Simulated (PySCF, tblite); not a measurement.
# C2H3O radical: changes of charge, EPR parameters, electronic excitations, NMR shifts

Wanted: changes of charge, EPR parameters, electronic excitations, NMR shifts for C2H3O radical (`C[C]=O`).

Programs: tblite 0.8.0 and PySCF 2.14.0, with routines of our own; each step states its level. All values are computed. Atoms count from 0.

## Step 1: The starting structure

6 atoms, charge 0, multiplicity 2; geometry from: start built from the parent or by distance geometry.

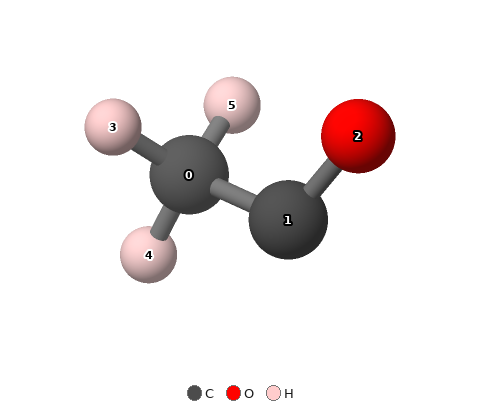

The starting geometry (carbon dark grey, oxygen red, hydrogen pink).

## Step 2: Geometry optimisation with GFN2-xTB

What the job is given:

```
{"job": {"kind": "relax", "xc": "GFN2-xTB", "basis": "xTB"}, "charge": 0, "multiplicity": 2}
C     -0.430600    -0.015000     0.000700
C      0.908100    -0.615700    -0.077700
O      1.858800     0.179600     0.017900
H     -0.660600     0.280100     1.030300
H     -1.220600    -0.718200    -0.377800
H     -0.448900     0.893200    -0.636500
```

The run is started by

```sh
$ OMP_NUM_THREADS=1 python redox_run.py task.json out
```

The driver reads the jobs from task.json and runs them one after another.

What it wrote:

```text
step      E/eV     max force
  0    -265.67292    5.001
  1    -265.70352    7.349
  2    -265.92475    1.338
  3    -265.95570    0.835
  4    -265.99663    0.490
  5    -266.00558    0.459
  6    -266.02032    0.368
  7    -266.02831    0.385
  8    -266.03497    0.272
  9    -266.03829    0.142
 10    -266.03976    0.114
 11    -266.04058    0.111
 12    -266.04128    0.081
 13    -266.04172    0.063
 14    -266.04195    0.058
 15    -266.04209    0.044
 16    -266.04229    0.053
 17    -266.04264    0.093
 18    -266.04328    0.197
 19    -266.04418    0.301
 20    -266.04581    0.341
 21    -266.04801    0.164
 22    -266.04922    0.304
 23    -266.05078    0.086
 24    -266.05144    0.346
 25    -266.05251    0.051
 26    -266.05320    0.066
 27    -266.05369    0.203
 28    -266.05402    0.043
 29    -266.05413    0.038
 30    -266.05429    0.106
 31    -266.05441    0.076
 32    -266.05448    0.024
 33    -266.05449    0.022
 34    -266.05451    0.012
 35    -266.05452    0.012
 36    -266.05453    0.006
```

Hardware: 1 thread of Arm Neoverse V2, shared host.

Along the way: (not every step is listed)

| step | energy from step 0 (eV) | largest force (eV/Å) |
| --- | --- | --- |
| 0 | 0.0000 | 5.0006 |
| 1 | -0.0306 | 7.3486 |
| 2 | -0.2518 | 1.3377 |
| 3 | -0.2828 | 0.8348 |
| 4 | -0.3237 | 0.4899 |
| 5 | -0.3327 | 0.4590 |
| 6 | -0.3474 | 0.3676 |
| 7 | -0.3554 | 0.3854 |
| 8 | -0.3621 | 0.2717 |
| 10 | -0.3668 | 0.1144 |
| 12 | -0.3684 | 0.0811 |
| 14 | -0.3690 | 0.0575 |
| 16 | -0.3694 | 0.0534 |
| 18 | -0.3704 | 0.1967 |
| 20 | -0.3729 | 0.3406 |
| 22 | -0.3763 | 0.3043 |
| 24 | -0.3785 | 0.3456 |
| 26 | -0.3803 | 0.0656 |
| 28 | -0.3811 | 0.0427 |
| 30 | -0.3814 | 0.1062 |
| 31 | -0.3815 | 0.0760 |
| 32 | -0.3816 | 0.0238 |
| 33 | -0.3816 | 0.0220 |
| 34 | -0.3816 | 0.0122 |
| 35 | -0.3816 | 0.0117 |
| 36 | -0.3816 | 0.0062 |

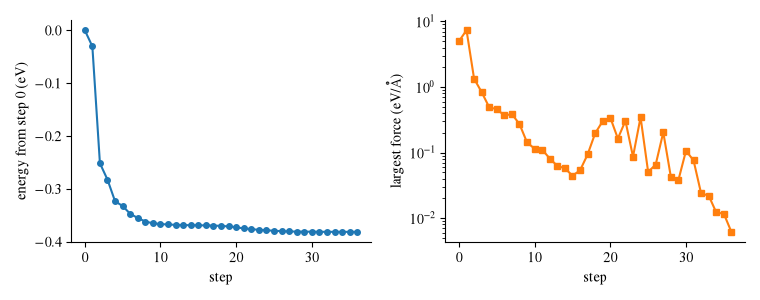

Energy and force, step by step.

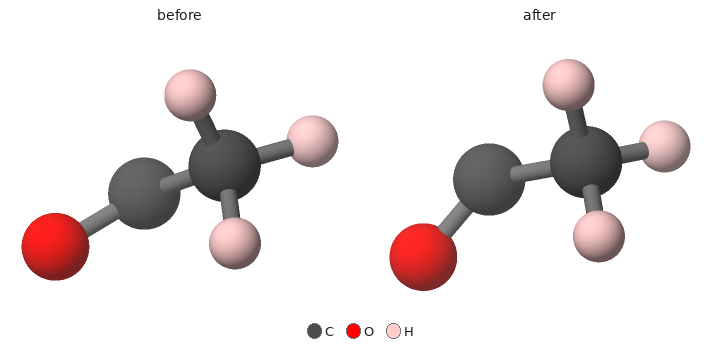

The geometry before (left) and after (right).

Distances of close pairs at the start and the end, largest changes first:

| bond | before (Å) | after (Å) | change (Å) |
| --- | --- | --- | --- |
| C1–O2 | 1.243 | 1.190 | -0.053 |
| C0–H4 | 1.123 | 1.088 | -0.035 |
| C0–H5 | 1.110 | 1.095 | -0.015 |
| C0–C1 | 1.469 | 1.479 | +0.010 |
| C0–H3 | 1.095 | 1.089 | -0.007 |

The final coordinates are the input of the step that follows.

## Step 3: Vibrational analysis with GFN2-xTB

What the job is given:

```
{"job": {"kind": "ir", "xc": "GFN2-xTB", "basis": "xTB"}, "charge": 0, "multiplicity": 2}
C     -0.459553     0.041910     0.020156
C      0.931986    -0.434207     0.177067
O      1.976819    -0.030595    -0.224536
H     -0.870491     0.234449     1.009607
H     -1.045892    -0.754719    -0.433903
H     -0.526623     0.947143    -0.591540
```

What it wrote:

```text
mode    cm-1     km/mol
  1      89.4      2.33
  2     434.1      7.62
  3     928.8     17.43
  4     929.8     11.27
  5    1069.0     33.89
  6    1339.6     22.40
  7    1422.1     11.95
  8    1429.9     23.40
  9    1910.8    276.89
 10    2917.0     21.86
 11    3022.4      3.79
 12    3028.8      2.36
ZPE 110.783  H(298)-E 123.800  G(298)-E 43.655 kJ/mol  S 268.81 J/(mol K)
```

Hardware: 1 thread of Arm Neoverse V2, shared host.

The strongest bands and the atoms that carry them (share of the mass-weighted mode):

| cm⁻¹ | km/mol | atoms |
| --- | --- | --- |
| 929 | 17.4 | C0 39 %, H3 26 %, C1 14 %, O2 12 % |
| 930 | 11.3 | H4 42 %, H3 21 %, C0 19 % |
| 1069 | 33.9 | H5 36 %, C1 30 %, C0 24 % |
| 1340 | 22.4 | H3 30 %, H4 30 %, H5 21 %, C0 18 % |
| 1422 | 11.9 | H5 52 %, H4 22 %, H3 21 % |
| 1430 | 23.4 | H3 40 %, H4 39 %, H5 16 % |
| 1911 | 276.9 | C1 60 %, O2 39 % |
| 2917 | 21.9 | H5 94 % |

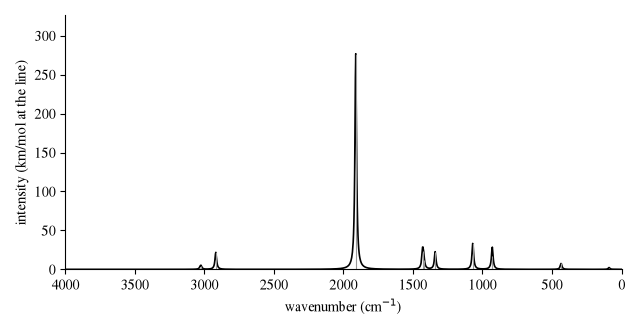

The infrared spectrum from these modes, unscaled. Lines are broadened to a width of 14 cm⁻¹ (Lorentzian).

## Step 4: Relaxing the molecule at PBE0-D3(BJ)/ma-def2-SVP

The job, as its differences from that of step 3:

```diff
@@ -1,2 +1,2 @@
-{"job": {"kind": "ir", "xc": "GFN2-xTB", "basis": "xTB"}, "charge": 0, "multiplicity": 2}
+{"job": {"xc": "PBE0", "basis": "ma-def2-SVP", "d3": "d3bj", "grid": 1, "kind": "geom"}, "charge": 0, "multiplicity": 2}
 C     -0.459553     0.041910     0.020156
```

What it wrote:

```text
step   0  E = -152.89805859  max force = 0.023554
step   1  E = -152.89843254  max force = 0.005034
step   2  E = -152.89867705  max force = 0.001384
step   3  E = -152.89871195  max force = 0.000674
step   4  E = -152.89872728  max force = 0.000839
step   5  E = -152.89877233  max force = 0.001608
step   6  E = -152.89880886  max force = 0.002154
step   7  E = -152.89884926  max force = 0.001557
step   8  E = -152.89886416  max force = 0.000456
step   9  E = -152.89886581  max force = 0.000235
optimisation converged
```

It took 16 s on 1 thread of Arm Neoverse V2, shared host.

Step by step:

| step | energy from step 0 (eV) | largest force component (eV/Å) |
| --- | --- | --- |
| 0 | 0.0000 | 1.2112 |
| 1 | -0.0102 | 0.2589 |
| 2 | -0.0168 | 0.0712 |
| 3 | -0.0178 | 0.0347 |
| 4 | -0.0182 | 0.0431 |
| 5 | -0.0194 | 0.0827 |
| 6 | -0.0204 | 0.1108 |
| 7 | -0.0215 | 0.0801 |
| 8 | -0.0219 | 0.0234 |
| 9 | -0.0220 | 0.0121 |

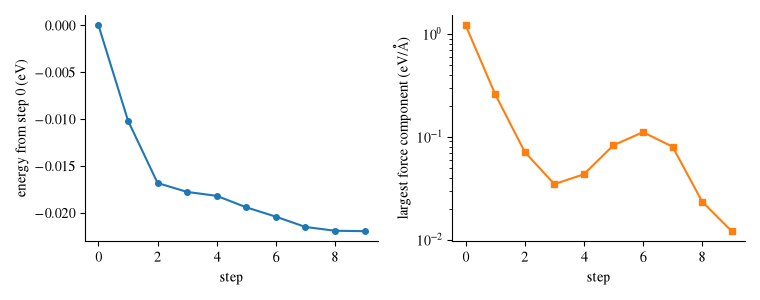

Energy and largest force along the relaxation.

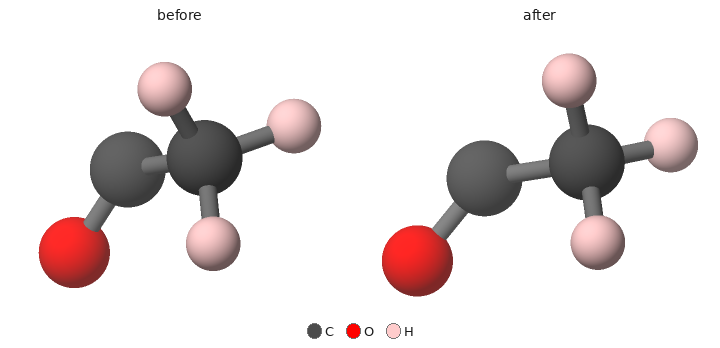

The geometry before (left) and after (right).

Distances of close pairs at the start and the end, largest changes first:

| bond | before (Å) | after (Å) | change (Å) |
| --- | --- | --- | --- |
| C0–C1 | 1.479 | 1.495 | +0.016 |
| C0–H3 | 1.089 | 1.100 | +0.012 |
| C0–H4 | 1.088 | 1.100 | +0.012 |
| C1–O2 | 1.190 | 1.179 | -0.011 |
| C0–H5 | 1.095 | 1.102 | +0.008 |

The end geometry stands in the next job.

| at the end point | value |
| --- | --- |
| point group (found at 0.08 Å tolerance) | Cs |
| rotational constants (GHz, main isotopes) | 85.957, 9.986, 9.474 |
| dipole moment (D) | 2.75 |
| ⟨S²⟩ | 0.753 |

## Step 5: Harmonic vibrations (C₂H₃O radical): PBE0-D3(BJ)/ma-def2-SVP

What the job is given:

```
{"job": {"xc": "PBE0", "basis": "ma-def2-SVP", "d3": "d3bj", "grid": 2, "kind": "hessian"}, "charge": 0, "multiplicity": 2}
C     -0.450938    -0.070137    -0.053642
C      0.989703    -0.238456     0.308071
O      1.909307     0.466974     0.091426
H     -1.048072    -0.081880     0.870296
H     -0.768845    -0.938380    -0.649417
H     -0.625615     0.864513    -0.611689
```

What it wrote:

```text
coarse grid: 5120 points
cycle   1  E = -152.7905767053  dE =  2.915e-01  |g| = 4.355e-01  |ddm| = 1.834e+00
cycle   2  E = -152.4462553968  dE =  3.443e-01  |g| = 1.031e+00  |ddm| = 1.155e+00
cycle   3  E = -152.8686257160  dE = -4.224e-01  |g| = 5.867e-02  |ddm| = 8.223e-01
cycle   4  E = -152.8700639763  dE = -1.438e-03  |g| = 2.866e-02  |ddm| = 8.446e-02
cycle   5  E = -152.8704844069  dE = -4.204e-04  |g| = 3.848e-03  |ddm| = 2.966e-02
cycle   6  E = -152.8704951661  dE = -1.076e-05  |g| = 1.409e-03  |ddm| = 6.781e-03
cycle   7  E = -152.8704969178  dE = -1.752e-06  |g| = 5.393e-04  |ddm| = 3.281e-03
final grid: 49744 points
cycle   8  E = -152.8988599187  dE = -6.990e-07  |g| = 6.148e-03  |ddm| = 1.453e-02
cycle   9  E = -152.8988091899  dE =  5.073e-05  |g| = 1.294e-02  |ddm| = 1.326e-02
cycle  10  E = -152.8988750292  dE = -6.584e-05  |g| = 9.490e-04  |ddm| = 9.497e-03
cycle  11  E = -152.8988754483  dE = -4.191e-07  |g| = 6.413e-05  |ddm| = 7.690e-04
cycle  12  E = -152.8988754535  dE = -5.226e-09  |g| = 3.964e-05  |ddm| = 1.834e-04
cycle  13  E = -152.8988754552  dE = -1.656e-09  |g| = 1.752e-05  |ddm| = 7.034e-05
cycle  14  E = -152.8988754558  dE = -5.884e-10  |g| = 6.056e-06  |ddm| = 5.333e-05
cycle  15  E = -152.8988754558  dE = -8.140e-11  |g| = 2.123e-06  |ddm| = 1.858e-05
converged SCF energy = -152.8988754558

mode    cm-1
  1     100.0
  2     472.4
  3     903.1
  4     933.9
  5    1052.7
  6    1335.0
  7    1422.1
  8    1422.6
  9    1996.5
 10    3045.7
 11    3164.9
 12    3173.1
ZPE 113.776  H(298)-E 126.671  G(298)-E 46.716 kJ/mol  S 268.17 J/(mol K)
```

Wall time 50 s (1 thread of Arm Neoverse V2, shared host); peak memory 0.96 GiB.

Zero-point energy 113.78 kJ/mol (xTB gave 110.78).

## Step 6: Single point (C2H3O radical): wB97X-D3(BJ)/ma-def2-TZVP

Geometry: PBE0-D3(BJ)/ma-def2-SVP.

What the job is given:

```
{"job": {"kind": "sp", "xc": "wB97X", "basis": "ma-def2-TZVP", "d3": "d3bj", "grid": 2}, "charge": 0, "multiplicity": 2}
C     -0.450938    -0.070137    -0.053642
C      0.989703    -0.238456     0.308071
O      1.909307     0.466974     0.091426
H     -1.048072    -0.081880     0.870296
H     -0.768845    -0.938380    -0.649417
H     -0.625615     0.864513    -0.611689
```

What it wrote:

```text
coarse grid: 5120 points
cycle   1  E = -153.1917582696  dE =  3.413e-01  |g| = 4.910e-01  |ddm| = 1.314e+00
cycle   2  E = -153.0763491609  dE =  1.154e-01  |g| = 7.905e-01  |ddm| = 6.947e-01
cycle   3  E = -153.2931818237  dE = -2.168e-01  |g| = 2.816e-02  |ddm| = 3.546e-01
cycle   4  E = -153.2938313193  dE = -6.495e-04  |g| = 1.067e-02  |ddm| = 5.852e-02
cycle   5  E = -153.2939467022  dE = -1.154e-04  |g| = 3.950e-03  |ddm| = 2.613e-02
cycle   6  E = -153.2939633405  dE = -1.664e-05  |g| = 1.433e-03  |ddm| = 9.164e-03
cycle   7  E = -153.2939663838  dE = -3.043e-06  |g| = 3.475e-04  |ddm| = 5.721e-03
final grid: 49744 points
cycle   8  E = -153.2908817328  dE = -1.944e-05  |g| = 3.433e-03  |ddm| = 1.871e-02
cycle   9  E = -153.2908785569  dE =  3.176e-06  |g| = 4.666e-03  |ddm| = 3.627e-03
cycle  10  E = -153.2908857806  dE = -7.224e-06  |g| = 3.055e-04  |ddm| = 2.017e-03
cycle  11  E = -153.2908858589  dE = -7.825e-08  |g| = 1.449e-04  |ddm| = 5.195e-04
cycle  12  E = -153.2908858891  dE = -3.027e-08  |g| = 6.801e-05  |ddm| = 2.552e-04
cycle  13  E = -153.2908859051  dE = -1.600e-08  |g| = 2.558e-05  |ddm| = 2.667e-04
cycle  14  E = -153.2908859071  dE = -2.001e-09  |g| = 1.155e-05  |ddm| = 6.162e-05
converged SCF energy = -153.2908859071
```

Wall time 4.8 s (1 thread of Arm Neoverse V2, shared host).

## Step 7: Single point (C₂H₃O−): wB97X-D3(BJ)/ma-def2-TZVP

Geometry: PBE0-D3(BJ)/ma-def2-SVP, that of another charge or spin state.

What the job is given:

```
{"job": {"kind": "sp", "xc": "wB97X", "basis": "ma-def2-TZVP", "d3": "d3bj", "grid": 2}, "charge": -1, "multiplicity": 1}
C     -0.450938    -0.070137    -0.053642
C      0.989703    -0.238456     0.308071
O      1.909307     0.466974     0.091426
H     -1.048072    -0.081880     0.870296
H     -0.768845    -0.938380    -0.649417
H     -0.625615     0.864513    -0.611689
```

What it wrote:

```text
coarse grid: 5120 points
cycle   1  E = -153.1366325422  dE =  3.964e-01  |g| = 7.698e-01  |ddm| = 2.025e+00
cycle   2  E = -152.9089975610  dE =  2.276e-01  |g| = 1.339e+00  |ddm| = 5.153e+00
cycle   3  E = -153.2845447457  dE = -3.755e-01  |g| = 7.065e-02  |ddm| = 4.163e+00
cycle   4  E = -153.2872017242  dE = -2.657e-03  |g| = 3.651e-02  |ddm| = 5.381e-01
cycle   5  E = -153.2878068850  dE = -6.052e-04  |g| = 1.788e-02  |ddm| = 3.024e-01
cycle   6  E = -153.2880275896  dE = -2.207e-04  |g| = 6.493e-03  |ddm| = 1.657e-01
cycle   7  E = -153.2880823631  dE = -5.477e-05  |g| = 3.596e-03  |ddm| = 1.071e-01
cycle   8  E = -153.2880987795  dE = -1.642e-05  |g| = 9.578e-04  |ddm| = 6.496e-02
cycle   9  E = -153.2881014606  dE = -2.681e-06  |g| = 4.274e-04  |ddm| = 5.417e-02
final grid: 49744 points
cycle  10  E = -153.2849543008  dE = -2.027e-05  |g| = 4.580e-03  |ddm| = 4.000e-02
cycle  11  E = -153.2849520018  dE =  2.299e-06  |g| = 6.005e-03  |ddm| = 1.562e-02
cycle  12  E = -153.2849580048  dE = -6.003e-06  |g| = 3.467e-04  |ddm| = 5.709e-03
cycle  13  E = -153.2849580867  dE = -8.187e-08  |g| = 1.700e-04  |ddm| = 7.816e-03
cycle  14  E = -153.2849581156  dE = -2.890e-08  |g| = 6.456e-05  |ddm| = 5.210e-03
cycle  15  E = -153.2849581327  dE = -1.713e-08  |g| = 2.947e-05  |ddm| = 6.952e-03
cycle  16  E = -153.2849581348  dE = -2.116e-09  |g| = 1.411e-05  |ddm| = 2.535e-03
converged SCF energy = -153.2849581348
```

It took 2.5 s on 1 thread of Arm Neoverse V2, shared host.

## Step 8: Relaxing the molecule with GFN2-xTB

This step treats C₂H₃O−, `C[C-]=O`.

What the job is given:

```
{"job": {"kind": "relax", "xc": "GFN2-xTB", "basis": "xTB"}, "charge": -1, "multiplicity": 1}
C     -0.434700    -0.076300    -0.058900
C      0.979000    -0.229800     0.285100
O      1.926800     0.459400     0.094600
H     -1.050600    -0.067300     0.849700
H     -0.772100    -0.942200    -0.638100
H     -0.636600     0.862800    -0.620500
```

What it wrote:

```text
step      E/eV     max force
  0    -269.77174   10.379
  1    -270.18761    5.826
  2    -270.62836    3.220
  3    -270.78873    2.745
  4    -270.84711    0.396
  5    -270.85625    0.262
  6    -270.86244    0.276
  7    -270.86597    0.265
  8    -270.86960    0.212
  9    -270.87133    0.188
 10    -270.87301    0.179
 11    -270.87486    0.158
 12    -270.87648    0.138
 13    -270.87727    0.084
 14    -270.87760    0.050
 15    -270.87777    0.046
 16    -270.87785    0.025
 17    -270.87788    0.016
 18    -270.87789    0.013
 19    -270.87790    0.009
```

Hardware: 1 thread of Arm Neoverse V2, shared host.

The steps of the relaxation:

| step | energy from step 0 (eV) | largest force (eV/Å) |
| --- | --- | --- |
| 0 | 0.0000 | 10.3791 |
| 1 | -0.4159 | 5.8264 |
| 2 | -0.8566 | 3.2196 |
| 3 | -1.0170 | 2.7453 |
| 4 | -1.0754 | 0.3959 |
| 5 | -1.0845 | 0.2620 |
| 6 | -1.0907 | 0.2756 |
| 7 | -1.0942 | 0.2655 |
| 8 | -1.0979 | 0.2118 |
| 9 | -1.0996 | 0.1879 |
| 10 | -1.1013 | 0.1793 |
| 11 | -1.1031 | 0.1577 |
| 12 | -1.1047 | 0.1376 |
| 13 | -1.1055 | 0.0836 |
| 14 | -1.1059 | 0.0495 |
| 15 | -1.1060 | 0.0459 |
| 16 | -1.1061 | 0.0253 |
| 17 | -1.1061 | 0.0155 |
| 18 | -1.1061 | 0.0132 |
| 19 | -1.1062 | 0.0090 |

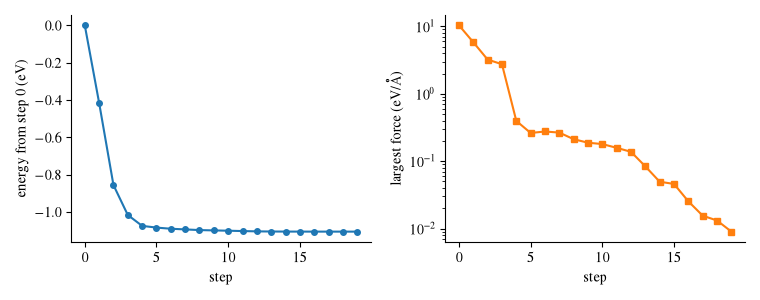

Energy and largest force along the relaxation.

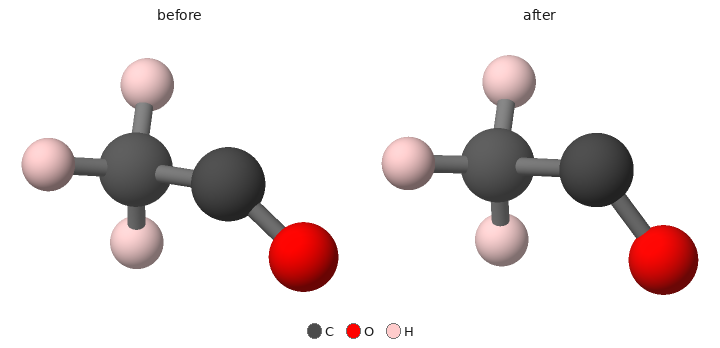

Before and after, at one scale.

Close pairs (by a distance rule), those that changed most:

| bond | before (Å) | after (Å) | change (Å) |
| --- | --- | --- | --- |
| C0–C1 | 1.463 | 1.636 | +0.173 |
| C1–O2 | 1.187 | 1.266 | +0.079 |
| C0–H5 | 1.113 | 1.101 | -0.012 |
| C0–H4 | 1.095 | 1.097 | +0.002 |
| C0–H3 | 1.098 | 1.096 | -0.001 |

The next job starts from the end point, and lists it.

## Step 9: Harmonic vibrations with GFN2-xTB

What the job is given:

```
{"job": {"kind": "ir", "xc": "GFN2-xTB", "basis": "xTB"}, "charge": -1, "multiplicity": 1}
C     -0.452876    -0.077460    -0.057827
C      1.090507    -0.378402     0.395437
O      1.861877     0.555587     0.027660
H     -1.079884    -0.040750     0.840960
H     -0.811135    -0.910615    -0.674341
H     -0.596704     0.858256    -0.619993
```

What it wrote:

```text
mode    cm-1     km/mol
  1     103.7      2.06
  2     456.9      2.51
  3     636.8    141.32
  4     757.7      1.71
  5     937.5     93.89
  6    1302.7     15.66
  7    1506.4    107.31
  8    1518.3      3.49
  9    1531.9    134.61
 10    2814.8    227.50
 11    2895.9    213.58
 12    2910.1    124.22
ZPE 103.911  H(298)-E 117.213  G(298)-E 37.907 kJ/mol  S 265.99 J/(mol K)
```

The strongest bands and the atoms that carry them (share of the mass-weighted mode):

| cm⁻¹ | km/mol | atoms |
| --- | --- | --- |
| 637 | 141.3 | C1 48 %, C0 32 % |
| 938 | 93.9 | H5 30 %, C0 21 %, C1 19 %, O2 13 % |
| 1303 | 15.7 | H3 28 %, H4 28 %, H5 26 %, C0 17 % |
| 1506 | 107.3 | C1 26 %, H3 24 %, H4 24 %, O2 19 % |
| 1532 | 134.6 | C1 32 %, O2 21 %, H4 19 %, H3 19 % |
| 2815 | 227.5 | H5 93 % |
| 2896 | 213.6 | H4 52 %, H3 40 % |
| 2910 | 124.2 | H3 54 %, H4 42 % |

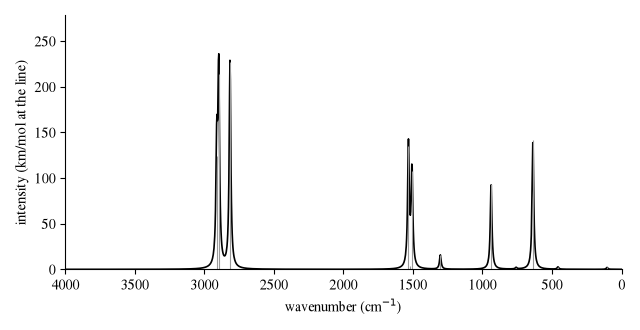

The infrared spectrum from these modes, unscaled. Lines are broadened to a width of 14 cm⁻¹ (Lorentzian).

[end of part 1 of 4]
